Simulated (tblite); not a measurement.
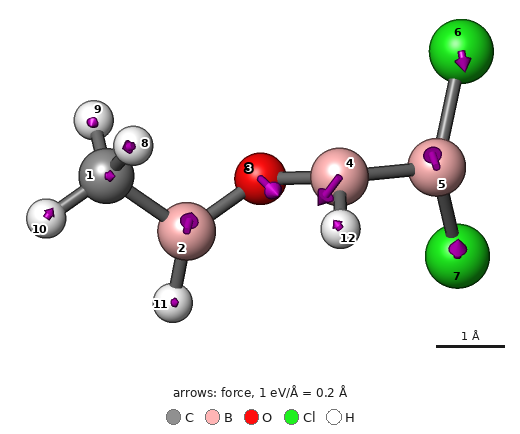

Starting geometry of CH5B3Cl2O with the computed forces as purple arrows. The picture is a ball-and-stick view, seen at a tilt.

These are results of GFN2-xTB geometry optimisation, gas phase (tblite 0.8.0), not measurements. 

Q: What follows when this structure is relaxed?

A: It isn't relaxed: the largest force vector, on O3, is 4.07 eV/Å. The final displacements follow the starting forces only in part (cosine between the two patterns 0.37). O3 moves most after the best rigid fit: 1.04 Å. Largest moves by element: O 1.04 Å, H 0.88 Å, Cl 0.66 Å, B 0.61 Å, C 0.27 Å. Some distances before and after: B2–O3 1.457 → 1.302 Å, B5–Cl6 1.860 → 1.727 Å, B4–B5 1.664 → 1.707 Å, C1–H8 1.120 → 1.087 Å. Bond angles that change, for instance: B2–O3–B4 113.1° → 177.3°, O3–B4–B5 114.3° → 123.4°, B4–B5–Cl6 114.1° → 122.0°. The energy falls by 215.3 kJ/mol in 106 geometry steps. The run took 1.1 s on 1 thread of Arm Neoverse N1 (shared host).
